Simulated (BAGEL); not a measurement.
# CH4GaNO (SMILES [NH2][GaH][CH]=O): HF/6-31G(d) (density fitting with qzvpp-jkfit, spherical functions)

What is the energy change on altering one bond length of CH4GaNO at HF/6-31G* (density fitting with qzvpp-jkfit, spherical functions)? 

The results are computed with BAGEL 1.2.2.

7 further runs of the same task are left out: 4 that didn't finish, 3 set aside as unsound or not needed.

### Step 1. The molecule

CH4GaNO has 8 atoms, charge 0, and is taken as a singlet. SMILES: `[NH2][GaH][CH]=O`. Geometry: a GFN2-xTB relaxation, a rough one for these elements and not checked as a minimum. This is one conformer, not always the lowest.

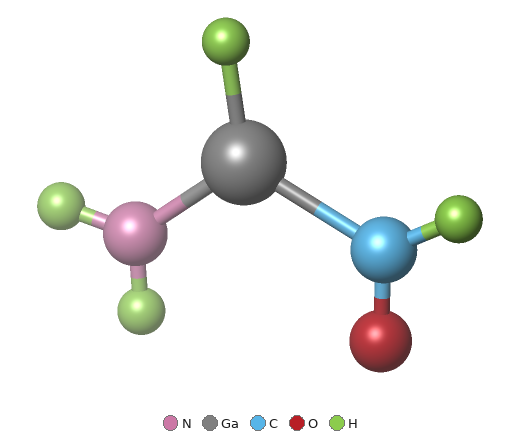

Viewed from a chosen angle; nitrogen pink, gallium grey, carbon blue, oxygen red, hydrogen green.

### Step 2. A single-point energy at HF/6-31G(d) (density fitting with qzvpp-jkfit, spherical functions)

The input, calc.json:

```json
{ "bagel" : [

{
  "title" : "molecule",
  "basis" : "6-31gs.json",
  "df_basis" : "qzvpp-jkfit",
  "angstrom" : "true",
  "geometry" : [
    { "atom" : "N", "xyz" : [      -0.714580,       1.331450,      -0.545830 ] },
    { "atom" : "Ga", "xyz" : [       0.687450,       0.334870,       0.011680 ] },
    { "atom" : "C", "xyz" : [       0.233970,      -1.623620,       0.557810 ] },
    { "atom" : "O", "xyz" : [      -0.927130,      -1.926780,       0.463820 ] },
    { "atom" : "H", "xyz" : [      -1.662100,       0.972600,      -0.601100 ] },
    { "atom" : "H", "xyz" : [      -0.710080,       2.298430,      -0.848980 ] },
    { "atom" : "H", "xyz" : [       2.125620,       0.995190,       0.044820 ] },
    { "atom" : "H", "xyz" : [       0.966850,      -2.382140,       0.917780 ] }
  ]
},

{ "title" : "hf" },

{ "title" : "print", "file" : "orbitals.molden", "orbitals" : "true" }

]}
```

The basis set 6-31G* is read from a file made from the Basis Set Exchange's data (not shown).

On the command line:

```console
BAGEL_NUM_THREADS=1 BAGEL calc.json > calc.out
```

The program printed:

```text
* using 1 threads per process

  ===============================================================
  ===============================================================

  *** Geometry ***

  { "atom" : "N", "xyz" : [     -1.350360,      2.516076,     -1.031469 ] },
  { "atom" : "Ga", "xyz" : [      1.299092,      0.632813,      0.022072 ] },
  { "atom" : "C", "xyz" : [      0.442139,     -3.068197,      1.054108 ] },
  { "atom" : "O", "xyz" : [     -1.752022,     -3.641087,      0.876493 ] },
  { "atom" : "H", "xyz" : [     -3.140914,      1.837948,     -1.135914 ] },
  { "atom" : "H", "xyz" : [     -1.341857,      4.343403,     -1.604340 ] },
  { "atom" : "H", "xyz" : [      4.016840,      1.880637,      0.084698 ] },
  { "atom" : "H", "xyz" : [      1.827082,     -4.501592,      1.734353 ] },

  Number of auxiliary basis functions:      567

  Since a DF basis is specified, we compute 2- and 3-index integrals:
    o Being stored without compression. Storage requirement is 0.031 GB

  Number of basis functions:       82
  Number of electrons      :       56

    * METHOD: MOLECULE                             0.33

  *** RHF ***

  === Nuclear Repulsion ===
   244.2029083778

      * DIIS with orbital gradients will be used.

  === RHF iteration (6-31gs.json) ===
      0      -2092.11060768          0.02557024           0.11
      1      -2092.25041370          0.02104665           0.10
      2      -2092.44049239          0.00195007           0.10
      3      -2092.44311573          0.00099072           0.10
      4      -2092.44369527          0.00025522           0.10
      5      -2092.44378422          0.00011017           0.10
      6      -2092.44379907          0.00005462           0.10
      7      -2092.44380267          0.00001331           0.10
      8      -2092.44380278          0.00000601           0.10
      9      -2092.44380281          0.00000164           0.11
     10      -2092.44380281          0.00000075           0.11
     11      -2092.44380281          0.00000021           0.11
     12      -2092.44380281          0.00000007           0.10
     13      -2092.44380281          0.00000003           0.10
     14      -2092.44380281          0.00000001           0.10
     15      -2092.44380281          0.00000000           0.11
    * SCF iteration converged.

    * Permanent dipole moment:
           (   -0.583617,    -0.526889,     0.074661) a.u.

    * METHOD: HF                                   1.94

    * METHOD: PRINT                                0.01

  ===============================================================
```

It took 2.5 s on 1 thread of Arm Neoverse V2, shared host; peak memory 0.14 GiB.

### Step 3. The distorted shape at the same level

The input, input.json:

```json
{ "bagel": [

{
  "title": "molecule",
  "basis": "6-31gs.json",
  "df_basis": "qzvpp-jkfit",
  "angstrom": true,
  "geometry": [
    { "atom": "N", "xyz": [   -1.415566,    1.829719,   -0.824573 ] },
    { "atom": "Ga", "xyz": [    0.687450,    0.334870,    0.011680 ] },
    { "atom": "C", "xyz": [    0.233970,   -1.623620,    0.557810 ] },
    { "atom": "O", "xyz": [   -0.927130,   -1.926780,    0.463820 ] },
    { "atom": "H", "xyz": [   -2.363086,    1.470869,   -0.879843 ] },
    { "atom": "H", "xyz": [   -1.411066,    2.796699,   -1.127723 ] },
    { "atom": "H", "xyz": [    2.125620,    0.995190,    0.044820 ] },
    { "atom": "H", "xyz": [    0.966850,   -2.382140,    0.917780 ] }
  ]
},
{
  "title": "hf"
},
{
  "title": "print",
  "file": "orbitals.molden",
  "orbitals": true
}

]}
```

The basis set 6-31G* is read from a file made from the Basis Set Exchange's data (not shown).

On the command line:

```console
BAGEL_NUM_THREADS=1 BAGEL input.json > input.out
```

The program printed:

```text
* using 1 threads per process

  ===============================================================
  ===============================================================

  *** Geometry ***

  { "atom" : "N", "xyz" : [     -2.675032,      3.457668,     -1.558217 ] },
  { "atom" : "Ga", "xyz" : [      1.299092,      0.632813,      0.022072 ] },
  { "atom" : "C", "xyz" : [      0.442139,     -3.068197,      1.054108 ] },
  { "atom" : "O", "xyz" : [     -1.752022,     -3.641087,      0.876493 ] },
  { "atom" : "H", "xyz" : [     -4.465585,      2.779540,     -1.662662 ] },
  { "atom" : "H", "xyz" : [     -2.666528,      5.284995,     -2.131088 ] },
  { "atom" : "H", "xyz" : [      4.016840,      1.880637,      0.084698 ] },
  { "atom" : "H", "xyz" : [      1.827082,     -4.501592,      1.734353 ] },

  Number of auxiliary basis functions:      567

  Since a DF basis is specified, we compute 2- and 3-index integrals:
    o Being stored without compression. Storage requirement is 0.031 GB

  Number of basis functions:       82
  Number of electrons      :       56

    * METHOD: MOLECULE                             0.32

  *** RHF ***

  === Nuclear Repulsion ===
   216.0182954783

      * DIIS with orbital gradients will be used.

  === RHF iteration (6-31gs.json) ===
      0      -2091.85426476          0.02830966           0.11
      1      -2091.30748901          0.04248826           0.10
      2      -2092.28230382          0.00622038           0.10
      3      -2092.30526163          0.00267239           0.10
      4      -2092.31040874          0.00078794           0.10
      5      -2092.31181893          0.00038700           0.10
      6      -2092.31231720          0.00019918           0.10
      7      -2092.31246078          0.00007474           0.10
      8      -2092.31247078          0.00003587           0.10
      9      -2092.31247237          0.00001614           0.10
     10      -2092.31247279          0.00000968           0.10
     11      -2092.31247292          0.00000388           0.10
     12      -2092.31247294          0.00000143           0.10
     13      -2092.31247294          0.00000079           0.10
     14      -2092.31247294          0.00000036           0.10
     15      -2092.31247294          0.00000020           0.10
     16      -2092.31247294          0.00000010           0.10
     17      -2092.31247294          0.00000006           0.10
     18      -2092.31247294          0.00000002           0.10
     19      -2092.31247294          0.00000001           0.10
     20      -2092.31247294          0.00000001           0.10
    * SCF iteration converged.

    * Permanent dipole moment:
           (   -1.762534,     0.521718,    -0.461841) a.u.

    * METHOD: HF                                   2.44

    * METHOD: PRINT                                0.01

  ===============================================================
```

It took 2.9 s on 1 thread of Arm Neoverse V2, shared host; peak memory 0.14 GiB.

### Step 4. What came out

Level: HF/6-31G* (density fitting with qzvpp-jkfit, spherical functions).

| quantity | value |
| --- | --- |
| first shape: total energy | -2092.44380 Eh |
| first shape: dipole moment | 2.01 D |
| first shape: HOMO energy | -9.76 eV |
| first shape: LUMO energy | 1.46 eV |
| first shape: HOMO–LUMO gap | 11.23 eV |
| distorted shape: total energy | -2092.31247 Eh |
| distorted shape: dipole moment | 4.82 D |
| distorted shape: HOMO energy | -8.23 eV |
| distorted shape: LUMO energy | 0.19 eV |
| distorted shape: HOMO–LUMO gap | 8.43 eV |
| energy change with the N1–Ga2 bond stretched from 1.808 to 2.712 Å | 3.574 eV |

What this shows: With the N1–Ga2 bond stretched from 1.808 to 2.712 Å the energy rises by 3.57 eV (345 kJ/mol). The first shape isn't relaxed at this level, so the change isn't measured from a minimum.
